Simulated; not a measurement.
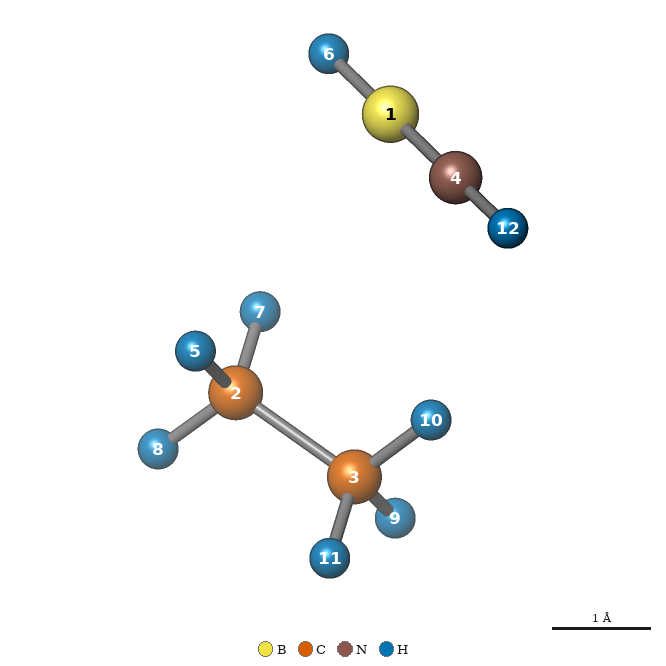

Orthographic view. Distant atoms are faded towards the background colour. Computed geometry: PBE0-D4/def2-TZVP optimisation. No frequency run is at hand to confirm it as a minimum.

Write the connection table.

B1: N4, H6
C2: C3, H5, H7, H8
C3: C2, H9, H10, H11
N4: B1, H12
(terminal hydrogens appear only as neighbours)

Run time: the PBE0-D4/def2-TZVP run behind this (12 atoms in its input) took 8.1 min on 4 threads of Intel Xeon at 2.5 GHz. The host was shared with other jobs. The program was a development build.
